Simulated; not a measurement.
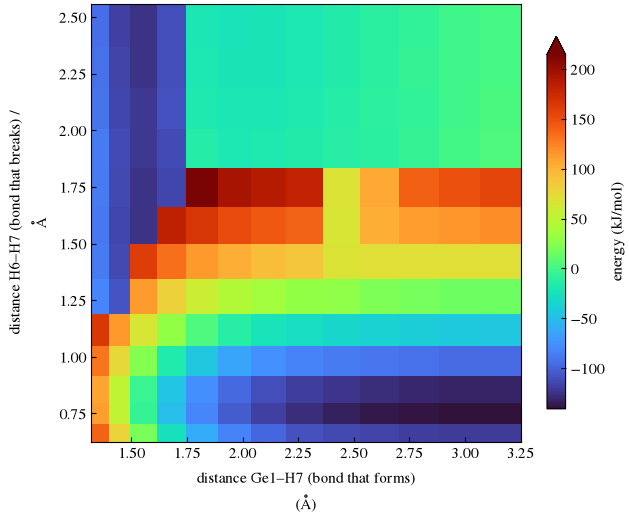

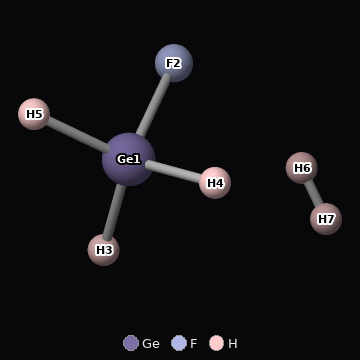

Energy landscape of the reacting system FGeH5 (fragments FGeH₃ + H₂ where the first distance is long, GeH₄ + FH where the second is long). Coordinates scanned: (1) distance Ge1–H7 (bond that forms); (2) distance H6–H7 (bond that breaks). Relaxed at each point: all other coordinates. The grid has 13 × 13 points. Points are written as (first, second). Energies: kJ/mol, counted from a guessed transition structure relaxed with its forming and breaking bonds held. Energies and slopes of some neighbouring points disagree (a jump in structure or state, or too coarse a mesh). The reference is spin-restricted, so regions where a bond is pulled apart into radicals lie too high. Theory: RKS SPW92 (LDA)/def2-TZVP.

In the figure: one coloured cell a grid point, one colour for all values above the top of the scale. The second picture is the structure at the lowest point.

Describe this landscape.

Answer. The lowest grid point is at (3.159 Å, 0.747 Å), −141 kJ/mol from a guessed transition structure relaxed with its forming and breaking bonds held. It lies in a valley that leaves the map towards separated partners. Some other grid points that lie below all their computed neighbours, which need not make them true minima: (1.551 Å, 1.584 Å) (15 kJ/mol higher); (2.443 Å, 1.584 Å) (206 kJ/mol higher). The energy also falls towards the edge at (1.551 Å, 2.466 Å) (16 kJ/mol above the lowest), where a further well may lie outside the range. The highest grid point, (1.815 Å, 1.750 Å), lies 356 kJ/mol above the lowest.

The input of one point:

```yaml
crystal:
  periodic: [false, false, false]
  atoms:
    - { symbol: Ge, position_ang: [-0.886688, 0.105736, -0.141059] }
    - { symbol: F, position_ang: [0.272845, 1.388206, -0.361186] }
    - { symbol: H, position_ang: [-0.409512, -1.007153, -1.086879] }
    - { symbol: H, position_ang: [-0.711243, -0.32042, 1.324684] }
    - { symbol: H, position_ang: [-2.261479, 0.703005, -0.483154] }
    - { symbol: H, position_ang: [1.915981, -0.087063, 0.264499] }
    - { symbol: H, position_ang: [2.079995, -0.782309, 0.482999] }
basis:
  gaussian: { orbitals: def2-TZVP }
hamiltonian:
  xc: lda
output:
  forces: true
relax:
  f_tol: 0.02
  max_steps: 50
  escape_saddle: false
  constraints: [{ distance: [0, 6] }, { distance: [5, 6] }]
scf:
  lower_state_search: "off"
```

Each point was launched as `dft run input.yaml --threads 1 --pin off --max-ram 2560MiB --backend cpu --events-out ev --progress --plain --runs-dir out`. The whole map (169 points run) took 19 min on 1 thread of Arm Neoverse V2 (shared host).
